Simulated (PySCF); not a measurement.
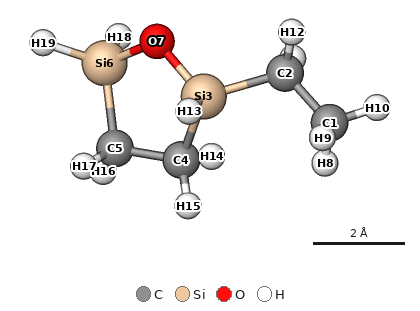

*The structure as given in the input (ball-and-stick view, seen at a tilt; atoms are numbered from 1 in the order of the input).*

Bond lengths as drawn: C–C 1.53 to 1.54 Å, C–H 1.10 to 1.11 Å, C–Si 1.87 to 1.90 Å, H–Si 1.49 to 1.50 Å and O–Si 1.68 to 1.69 Å.

**C4H12OSi2: core-level calculation**

C4H12OSi2, computed with delta-SCF UKS SCAN, pcX-2 on the ionised atom, pcseg-1 elsewhere, spin-free X2C (PySCF 2.14.0).

It belongs to a series of runs on one base structure; here: H on Si replaced by C2H5. Figures and captions count atoms from 1; the log counts them from 0 in places.

Input
```
{"job": {"kind": "xps"}, "charge": 0, "multiplicity": 1}
C      2.862810     0.045657    -0.431336
C      1.863662     0.068901     0.723650
Si     0.208788    -0.692213     0.287918
C     -0.743652     0.252736    -1.056534
C     -2.247087     0.132734    -0.723343
Si    -2.380742     0.099528     1.168517
O     -0.881860    -0.545387     1.564411
H      2.494120     0.613593    -1.300901
H      3.062177    -0.982223    -0.775904
H      3.830745     0.485451    -0.144606
H      1.673511     1.103134     1.059495
H      2.267695    -0.465765     1.600376
H      0.386570    -2.139677    -0.054728
H     -0.424139     1.308932    -0.992485
H     -0.515973    -0.078860    -2.082415
H     -2.849907     0.925870    -1.194609
H     -2.644644    -0.826715    -1.098361
H     -2.527871     1.460755     1.769998
H     -3.480462    -0.772924     1.674837
```

The first line tells a small driver script what to run in PySCF; the rest is the geometry in Å.

Hardware: 1 CPU thread, shared host.

Launch command:
```bash
OMP_NUM_THREADS=1 python <driver script> task.json out
```

What the program printed
```
ground state, core basis on atom 0 (C), 197 functions
  cycle   1  E = -814.80916128  |g| = 8.97e-01
  cycle   2  E = -814.39376609  |g| = 1.65e+00
  cycle   3  E = -814.97377393  |g| = 2.70e-01
  cycle   4  E = -814.98967078  |g| = 6.71e-02
  cycle   5  E = -814.99083351  |g| = 1.59e-02
  cycle   6  E = -814.99089784  |g| = 5.82e-03
  cycle   7  E = -814.99090790  |g| = 1.71e-03
  cycle   8  E = -814.99090812  |g| = 5.50e-04
  cycle   9  E = -814.99090839  |g| = 5.03e-05
  E(ground) = -815.06735555 Eh
hole in C 1s of atom 0
  cycle   1  E = -803.74667708  |g| = 1.50e+00
[... 10 cycles left out ...]
  E(ion) = -804.38231849 Eh   <S^2> = 0.7689   hole on atom = 1.000   binding energy = 290.755 eV
ground state, core basis on atom 1 (C), 197 functions
[... 5 cycles left out ...]
  E(ground) = -815.06870297 Eh
hole in C 1s of atom 1
[... 11 cycles left out ...]
  E(ion) = -804.40866421 Eh   <S^2> = 0.7684   hole on atom = 1.000   binding energy = 290.074 eV
ground state, core basis on atom 2 (Si), 208 functions
[... 6 cycles left out ...]
  E(ground) = -815.12893703 Eh
hole in Si 1s of atom 2
[... 10 cycles left out ...]
  E(ion) = -747.27039238 Eh   <S^2> = 0.7521   hole on atom = 1.000   binding energy = 1846.525 eV
hole in Si 2p of atom 2
[... 9 cycles left out ...]
  E(ion) = -811.20007776 Eh   <S^2> = 0.7515   hole on atom = 1.003   binding energy = 106.910 eV
  2p3/2 = 106.654 eV   2p1/2 = 107.280 eV
ground state, core basis on atom 3 (C), 197 functions
[... 6 cycles left out ...]
  E(ground) = -815.06858744 Eh
hole in C 1s of atom 3
[... 11 cycles left out ...]
  E(ion) = -804.40807618 Eh   <S^2> = 0.7695   hole on atom = 1.000   binding energy = 290.087 eV
ground state, core basis on atom 4 (C), 197 functions
[... 6 cycles left out ...]
  E(ground) = -815.06884162 Eh
hole in C 1s of atom 4
[... 11 cycles left out ...]
  E(ion) = -804.40539599 Eh   <S^2> = 0.7703   hole on atom = 1.000   binding energy = 290.167 eV
ground state, core basis on atom 5 (Si), 208 functions
[... 6 cycles left out ...]
  E(ground) = -815.12779746 Eh
hole in Si 1s of atom 5
[... 11 cycles left out ...]
  E(ion) = -747.25704604 Eh   <S^2> = 0.7522   hole on atom = 1.000   binding energy = 1846.857 eV
hole in Si 2p of atom 5
[... 10 cycles left out ...]
  E(ion) = -811.18753388 Eh   <S^2> = 0.7517   hole on atom = 1.002   binding energy = 107.220 eV
  2p3/2 = 106.971 eV   2p1/2 = 107.596 eV
ground state, core basis on atom 6 (O), 197 functions
[... 6 cycles left out ...]
  E(ground) = -815.09980430 Eh
hole in O 1s of atom 6
  cycle   1  E = -794.43881722  |g| = 2.23e+00
  cycle   2  E = -793.91050164  |g| = 2.24e+00
  cycle   3  E = -795.22168917  |g| = 4.15e-01
  cycle   4  E = -795.26531274  |g| = 1.70e-01
  cycle   5  E = -795.28042203  |g| = 5.23e-02
  cycle   6  E = -795.28181710  |g| = 9.98e-03
  cycle   7  E = -795.28186877  |g| = 3.65e-03
  cycle   8  E = -795.28187618  |g| = 1.30e-03
  cycle   9  E = -795.28187744  |g| = 6.36e-04
  cycle  10  E = -795.28187735  |g| = 1.77e-04
  E(ion) = -795.35603170 Eh   <S^2> = 0.7625   hole on atom = 1.000   binding energy = 537.255 eV
```

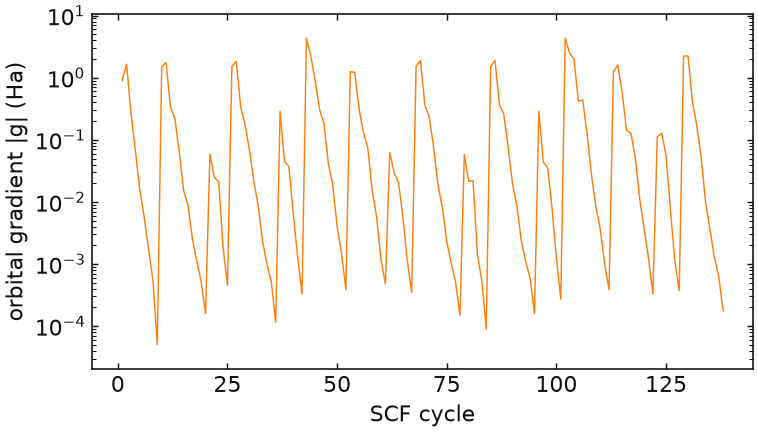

*Convergence of the self-consistent field: orbital gradient |g| against the SCF cycle.*

All cycles printed in the log are drawn one after another.

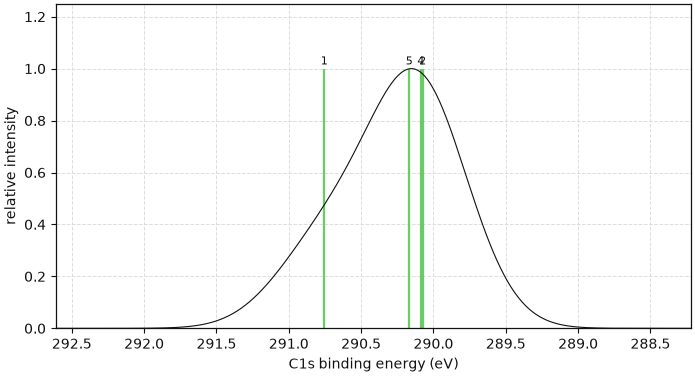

*C1s binding energies by ΔSCF of the atoms computed, labelled by atom number, with a Gaussian envelope of 0.8 eV full width.*

They run from 290.07 eV (atom 2) to 290.75 eV (atom 1).

Results in brief

- outcome: converged
- wall time: 84 s
- peak memory: 0.85 GiB

Hardware: one thread of Arm Neoverse V2. The machine was shared with other jobs.
